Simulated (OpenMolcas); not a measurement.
**Excited-state calculation of Be2H2Cl2 (part 1 of 3)**

- system: Be2H2Cl2
- method: NEVPT2/ANO-RCC-VDZP, DKH2 (OpenMolcas 26.06)

The geometry comes from this level: GFN2-xTB.

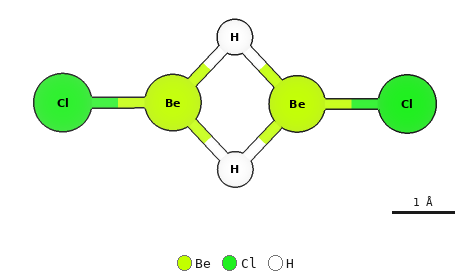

*The structure as given in the input (ball-and-stick view, seen on its broad side). Sticks mark near contacts.*

Bond lengths as drawn: Be–Cl 1.79 Å and Be–H 1.47 to 1.49 Å.

## Input
```
&GATEWAY
 Coord = input.xyz
 Basis = ANO-RCC-VDZP
 Group = NoSym
 RICD

&SEWARD

&RASSCF
 FileOrb = $CurrDir/step2.RasOrb
 Spin = 1
 Nactel = 2 0 0
 Inactive = 21
 Ras2 = 2
 CIRoot = 3 3 1
 OrbListing = Nothing
 OrbAppear = Compact

&CASPT2
 SC-NEVPT2
 Multistate = all
```

## File input.xyz
```
6

Be     0.138770     0.390780    -0.920240
Cl     0.400440     1.074490    -2.549450
H     -0.949960     0.511360     0.063320
Be    -0.138120    -0.390560     0.919940
Cl    -0.402170    -1.076590     2.549300
H      0.951040    -0.509480    -0.062880
```

Machine: 1 thread of Arm Neoverse V1, 24 GiB of memory available, shared host.

Launch command:
```bash
export MOLCAS_MEM=1860
pymolcas step8.inp > step8.log
```

## What the program printed
```
--- Start Module: gateway ---

                                              &GATEWAY

                       available to each process: 1.9 GB of memory, 1 thread

++    Symmetry information:
      ---------------------

                    Character Table for C1

                             E
                    a        1  x, y, xy, Rz, z, xz, Ry, yz, Rx, I
--

++    Basis set information:
      ----------------------

      Basis set label: BE.ANO-RCC...3S2P1D.

      Electronic valence basis set:
      ------------------
      Associated Effective Charge   4.000000 au
      Associated Actual Charge      4.000000 au
      Nuclear Model: Point charge

      Shell  nPrim  nBasis  Cartesian Spherical Contaminant
         s      14       3        X
         p       9       2        X
         d       5       1                 X

      Basis set label: CL.ANO-RCC...4S3P1D.

      Electronic valence basis set:
      ------------------
      Associated Effective Charge  17.000000 au
      Associated Actual Charge     17.000000 au
      Nuclear Model: Point charge

      Shell  nPrim  nBasis  Cartesian Spherical Contaminant
         s      17       4        X
         p      12       3        X
         d       5       1                 X

      Basis set label: H.ANO-RCC...2S1P.

      Electronic valence basis set:
      ------------------
      Associated Effective Charge   1.000000 au
      Associated Actual Charge      1.000000 au
      Nuclear Model: Point charge

      Shell  nPrim  nBasis  Cartesian Spherical Contaminant
         s       8       2        X
         p       4       1        X

      Basis set label: BE.ANO-RCC...3S2P1D.

      Electronic valence basis set:
      ------------------
      Associated Effective Charge   4.000000 au
      Associated Actual Charge      4.000000 au
      Nuclear Model: Point charge

      Shell  nPrim  nBasis  Cartesian Spherical Contaminant
         s      14       3        X
         p       9       2        X
         d       5       1                 X

      Basis set label: CL.ANO-RCC...4S3P1D.

      Electronic valence basis set:
      ------------------
      Associated Effective Charge  17.000000 au
      Associated Actual Charge     17.000000 au
      Nuclear Model: Point charge

      Shell  nPrim  nBasis  Cartesian Spherical Contaminant
         s      17       4        X
         p      12       3        X
         d       5       1                 X

      Basis set label: H.ANO-RCC...2S1P.

      Electronic valence basis set:
      ------------------
      Associated Effective Charge   1.000000 au
      Associated Actual Charge      1.000000 au
      Nuclear Model: Point charge

      Shell  nPrim  nBasis  Cartesian Spherical Contaminant
         s       8       2        X
         p       4       1        X
--

++    Molecular structure info:
      -------------------------

                    ************************************************
                    **** Cartesian Coordinates / bohr, angstrom ****
                    ************************************************

     Center  Label                x              y              z                     x              y              z
        1      BE1              0.262237       0.738467      -1.739002              0.138770       0.390780      -0.920240
        2      CL2              0.756722       2.030492      -4.817762              0.400440       1.074490      -2.549450
        3      H3              -1.795164       0.966330       0.119657             -0.949960       0.511360       0.063320
        4      BE4             -0.261009      -0.738051       1.738435             -0.138120      -0.390560       0.919940
        5      CL5             -0.759991      -2.034460       4.817479             -0.402170      -1.076590       2.549300
        6      H6               1.797205      -0.962778      -0.118826              0.951040      -0.509480      -0.062880

                    ***************************************
                    *    InterNuclear Distances / bohr    *
                    ***************************************

               1 BE1           2 CL2           3 H3            4 BE4           5 CL5           6 H6
    1 BE1      0.000000
    2 CL2      3.375294        0.000000
    3 H3       2.781984        5.658858        0.000000
    4 BE4      3.813982        7.189181        2.806954        0.000000
    5 CL5      7.191767       10.567030        5.669731        3.377895        0.000000
    6 H6       2.806302        5.667651        4.084538        2.781396        5.661701        0.000000

                    *******************************************
                    *    InterNuclear Distances / angstrom    *
                    *******************************************

               1 BE1           2 CL2           3 H3            4 BE4           5 CL5           6 H6
    1 BE1      0.000000
    2 CL2      1.786129        0.000000
    3 H3       1.472163        2.994539        0.000000
    4 BE4      2.018272        3.804351        1.485376        0.000000
    5 CL5      3.805719        5.591832        3.000293        1.787505        0.000000
    6 H6       1.485031        2.999192        2.161444        1.471851        2.996043        0.000000

                    **************************************
                    *    Valence Bond Angles / degree    *
                    **************************************
                          Atom centers                 Phi
                      3 H3       1 BE1      6 H6        93.92
                      1 BE1      3 H3       4 BE4       86.06
                      3 H3       4 BE4      6 H6        93.92
                      1 BE1      6 H6       4 BE4       86.09

           ***************************************************************
           *              Valence Dihedral Angles / degree               *
           ***************************************************************
                    Atom centers                       Phi1     Phi2     Theta
           3 H3       1 BE1      6 H6       4 BE4        93.92    86.09     0.07
           4 BE4      3 H3       1 BE1      6 H6         86.06    93.92    -0.07
           1 BE1      3 H3       4 BE4      6 H6         86.06    93.92     0.07
           1 BE1      6 H6       4 BE4      3 H3         86.09    93.92    -0.07
--

            Nuclear Potential Energy            108.71129570 au

--- Stop Module: gateway /rc=_RC_ALL_IS_WELL_ ---
--- Module gateway spent 1 second ---

--- Start Module: seward ---

                                              &SEWARD

                       available to each process: 1.9 GB of memory, 1 thread

               SEWARD will generate:
                  Multipole Moment integrals up to order  2
                  Kinetic Energy integrals
                  Nuclear Attraction integrals (point charge)
                  One-Electron Hamiltonian integrals
                  Velocity integrals
                  Relativistic Douglas-Kroll-Hess integrals:
                    - Parametrization         : EXP
                    - DKH order of Hamiltonian: 2
                    - DKH order of Properties : 0
                         - multipole moment operators
                         - electric potential operators
                         - contact operators
                  Orbital angular momentum around ( -0.0011  -0.0015  -0.0002 )
                  Velocity quadrupole around ( -0.0011  -0.0015  -0.0002 )
                  Atomic mean-field integrals
                  RI decomposed two-electron repulsion integrals stored Cholesky style
                   - acCD auxiliary basis
                   - CD Threshold:   1.00E-04

                   Integrals are discarded if absolute value <: 1.00E-14
                   Integral cutoff threshold is set to       <: 1.00E-16

            Nuclear Potential Energy            108.71129570 au

      Basis set specifications :
      Symmetry species         a
      Basis functions           74

--- Stop Module: seward /rc=_RC_ALL_IS_WELL_ ---
--- Module seward spent 1 second ---

--- Start Module: rasscf ---

                                              &RASSCF

                       available to each process: 1.9 GB of memory, 1 thread

      Header of the ONEINT file:
      --------------------------

      OrdInt status: non-squared

      Cartesian coordinates in angstrom:
      -----------------------------------------------------
      No.  Label        X            Y            Z
      -----------------------------------------------------
       1   BE1        0.13877000   0.39078000  -0.92024000
       2   CL2        0.40044000   1.07449000  -2.54945000
       3   H3        -0.94996000   0.51136000   0.06332000
       4   BE4       -0.13812000  -0.39056000   0.91994000
       5   CL5       -0.40217000  -1.07659000   2.54930000
       6   H6         0.95104000  -0.50948000  -0.06288000
      -----------------------------------------------------
      Nuclear repulsion energy =  108.71129570

++    Wave function specifications:
      -----------------------------

      Number of closed shell electrons          42
      Number of electrons in active shells       2
      Max number of holes in RAS1 space          0
      Max nr of electrons in RAS3 space          0
      Number of inactive orbitals               21
      Number of active orbitals                  2
      Number of secondary orbitals              51
      Spin quantum number                      0.0
      State symmetry                             1
--

++    Orbital specifications:
      -----------------------

      Symmetry species                           1
                                                 a
      Frozen orbitals                            0
      Inactive orbitals                         21
      Active orbitals                            2
      RAS1 orbitals                              0
      RAS2 orbitals                              2
      RAS3 orbitals                              0
      Secondary orbitals                        51
      Deleted orbitals                           0
      Number of basis functions                 74
--

++    CI expansion specifications:
      ----------------------------

      Number of CSFs                             3
      Number of spin combinations                3
      Number of determinants                     4
      Number of root(s) required                 3
      Root chosen for geometry opt.              3
      CI roots used                              1     2     3
      weights                                0.333 0.333 0.333
      highest root included in the CI            3
      max. size of the explicit Hamiltonian      3
--

++    Optimization specifications:
      ----------------------------

      RASSCF algorithm: LK RI/DF
      Maximum number of macro iterations       200
      Maximum number of SX iterations          100
      Threshold for RASSCF energy            1.000E-08
      Threshold for max MO rotation          1.000E-01
      Threshold for max BLB element          1.000E-04
      Level shift parameter                  5.000E-01
      Make Quasi-Newton update
--

      The MO-coefficients are taken from the file:
      step2.RasOrb
      Title: RASSCF average (pseudo-natural) orbitals

      Total molecular charge    0.00

      ************************************************************************************************************************
      *                                            Wave function control section                                             *
      ************************************************************************************************************************

                                         RASSCF iterations: Energy and convergence statistics
                                         ----------------------------------------------------

          iter iter root      energy       change     param      element    value   shift minimum  type update hh:mm:ss
 Nr of preliminary CI iterations:   1
        1   1    3    0  -952.19436907    0.00E+00   8.27E-06   20  22 1  4.61E-06   0.25   0.00    SX    NO    0:00:00
        2   1    3    0  -952.19436907    2.68E-09   7.12E-06   20  22 1  3.99E-06   0.25   0.00    SX    NO    0:00:00
        3   1    3    0  -952.19436907   -3.18E-09   6.28E-06   20  22 1  3.52E-06   0.25   0.00    SX    NO    0:00:00
        4   1    3    0  -952.19436907   -1.54E-10   5.57E-06   20  22 1  3.12E-06   0.25   0.00    SX    NO    0:00:00
      Convergence after  4 iterations
        5   1    3    0  -952.19436907   -1.31E-10   5.57E-06   20  22 1  2.77E-06   0.25   0.00    SX    NO    0:00:00

      ************************************************************************************************************************
                                                      Wave function printout:
                       occupation of active orbitals, and spin coupling of open shells (u,d: Spin up or down)
      ************************************************************************************************************************

      Note: transformation to natural orbitals
      has been made, which may change the order of the CSFs.

      printout of CI-coefficients larger than  0.05 for root  1
      energy=    -952.450861
      conf/sym  11     Coeff  Weight
             2  ud   0.14641 0.02143
             3  02   0.98920 0.97853

      printout of CI-coefficients larger than  0.05 for root  2
      energy=    -952.217962
      conf/sym  11     Coeff  Weight
             1  20   0.14399 0.02073
             2  ud   0.97905 0.95853
             3  02  -0.14399 0.02073

      printout of CI-coefficients larger than  0.05 for root  3
      energy=    -951.914284
      conf/sym  11     Coeff  Weight
             1  20   0.98956 0.97923
             2  ud  -0.14154 0.02003

      Natural orbitals and occupation numbers for root  1
      sym 1:   0.000572   1.999428

      Natural orbitals and occupation numbers for root  2
      sym 1:   1.000002   0.999998

      Natural orbitals and occupation numbers for root  3
      sym 1:   1.999428   0.000572

      ************************************************************************************************************************
      *                                                    Final results                                                     *
      ************************************************************************************************************************

++    Final optimization conditions:
      ------------------------------

      Average CI energy                            -952.19436907
      RASSCF energy for state  3                   -951.91428414
      Super-CI energy                                -0.00000000
      RASSCF energy change                           -0.00000000
      Max change in MO coefficients              -4.612E-06
      Max non-diagonal density matrix element     5.566E-06
      Maximum BLB matrix element                  2.770E-06
      (orbital pair  20,  22 in symmetry   1)
      Norm of electronic gradient            8.272E-02
--

      Final state energy(ies):
      ------------------------

::    RASSCF root number  1 Total energy:   -952.45086139
::    RASSCF root number  2 Total energy:   -952.21796170
::    RASSCF root number  3 Total energy:   -951.91428414
      Von Neumann Entropy (Root   1) =  0.00378

      Mulliken population analysis for root number:  1
      -----------------------------------------------

++    Molecular charges:
      ------------------

      Mulliken charges per centre
      ---------------------------

                BE1     CL2     H3      BE4     CL5     H6
      Total    3.9721 17.1692  0.8588  3.9711 17.1704  0.8585

      N-E      0.0279 -0.1692  0.1412  0.0289 -0.1704  0.1415

      Total electronic charge=   44.000000

      Total            charge=   -0.000000
--

      Expectation values of various properties for root number:  1
      -----------------------------------------------------------

++    Molecular properties:
      ---------------------

      Charge (e):
                      =   -0.0000
      Dipole Moment (debye):
      Origin of the operator (angstrom)=   -0.0006   -0.0008   -0.0001
                   X=  5.0968E-03               Y=  3.3609E-03               Z= -6.2578E-03           Total=  8.7426E-03
      Quadrupole Moment (debye*angstrom):
      Origin of the operator (angstrom)=   -0.0006   -0.0008   -0.0001
                  XX= -3.8991E+01              XY=  5.4079E-01              XZ=  2.3599E+00              YY= -3.9157E+01
                  YZ=  5.7027E+00              ZZ= -4.9688E+01
      In traceless form (debye*angstrom)
                  XX=  5.4317E+00              XY=  8.1118E-01              XZ=  3.5399E+00              YY=  5.1826E+00
                  YZ=  8.5540E+00              ZZ= -1.0614E+01
--

      LoProp population analysis for root number:  1
      -----------------------------------------------

++    LoProp analysis:
      ----------------

++    Static properties:
      ------------------

      LoProp Charges per center

                   BE1      CL2      H3       BE4      CL5      H6
      Nuclear      4.0000  17.0000   1.0000   4.0000  17.0000   1.0000
      Electronic  -2.7022 -17.7063  -1.5915  -2.7022 -17.7063  -1.5915

      Total        1.2978  -0.7063  -0.5915   1.2978  -0.7063  -0.5915
--

      Natural Bond Order analysis for root number:  1
```

The OpenMolcas run behind this (6 atoms in its input) took 6.6 s of wall time on one thread of Arm Neoverse V1. The machine was shared with other jobs, which can slow a run.
